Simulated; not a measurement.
# EuFeAsF: the cost of one run

Method: DFT PBE+U (U_eff = 6 eV on Eu 4f, 4 eV on Fe 3d), scalar-relativistic, plane waves, PAW.

## Step 1: Starting point

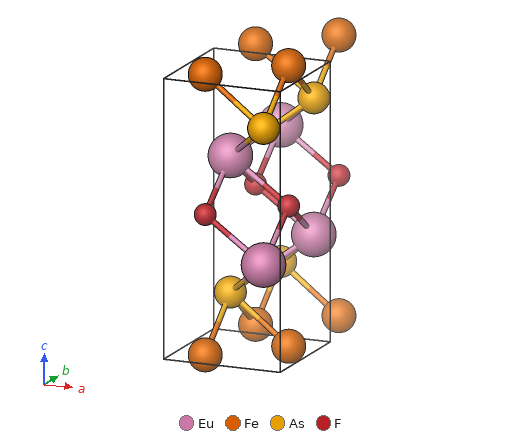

Start, viewed slightly off an axis; europium pink, iron orange, arsenic amber, fluorine red. 1×2×1 cells are drawn. Atoms on the faces are drawn again on the opposite ones.

Structure file:

```xyz
8
Lattice="2.8918 -2.8918 0.0000 2.8918 2.8918 0.0000 0.0000 0.0000 9.3684" Properties=species:S:1:pos:R:3 pbc="T T T"
Eu    2.8918   -1.4459    3.2197
Eu    2.8918    1.4459    6.1488
Fe    1.4459    0.0000    0.0000
Fe    4.3377    0.0000    0.0000
As    2.8918   -1.4459    7.7810
As    2.8918    1.4459    1.5875
F     1.4459    0.0000    4.6842
F     4.3377    0.0000    4.6842
```

This cell comes from an earlier session at PBE+U (U_eff = 6 eV on Eu 4f, 4 eV on Fe 3d): 19.586 Å³/atom at 0.06 GPa, on a 6×6×4 mesh.

## Step 2: Coarse mesh, to find the state of the open shells

Contents of input.yaml:

```yaml
crystal:
  lattice:
    - [2.8918329627, -2.8918329627, 0.0]
    - [2.8918329627, 2.8918329627, 0.0]
    - [0.0, 0.0, 9.3684256932]
  atoms:
    - { symbol: Eu, position: [0.75, 0.25, 0.3436723117], spin: 7.0 }
    - { symbol: Eu, position: [0.25, 0.75, 0.6563276883], spin: 7.0 }
    - { symbol: Fe, position: [0.25, 0.25, 0.0], spin: -4.0 }
    - { symbol: Fe, position: [0.75, 0.75, 0.0], spin: -4.0 }
    - { symbol: As, position: [0.75, 0.25, 0.8305512884] }
    - { symbol: As, position: [0.25, 0.75, 0.1694487116] }
    - { symbol: F, position: [0.25, 0.25, 0.5] }
    - { symbol: F, position: [0.75, 0.75, 0.5] }
basis:
  ecutwfc: 420
  ecutrho_ratio: 4
kpoints:
  mp_grid: { grid: [4, 4, 2] }
hamiltonian:
  xc: pbe
  hubbard:
    sites:
      - { species: Eu, l: f, u_eff: 6.0 }
      - { species: Fe, l: d, u_eff: 4.0 }
scf:
  occupations: { method: gaussian, width: 0.05 }
output:
  forces: true
  stress: true
  eigenvalues: true
  populations: true
  hubbard: { sites: [{ species: Eu, l: f }, { species: Fe, l: d }] }
magnetization:
  spin_polarized: true
```

The run is started by

```bash
> dft run input.yaml --threads 8 --pin off --max-ram 22528MiB --backend cpu --events-out ev --progress --plain --runs-dir out
```

**Question.** How long does this run take on 8 threads of Intel Xeon at 2.50GHz (Skylake/Cascade Lake), shared host, and how much memory does it need?

About 45 s, with a peak of 1.9 GiB.
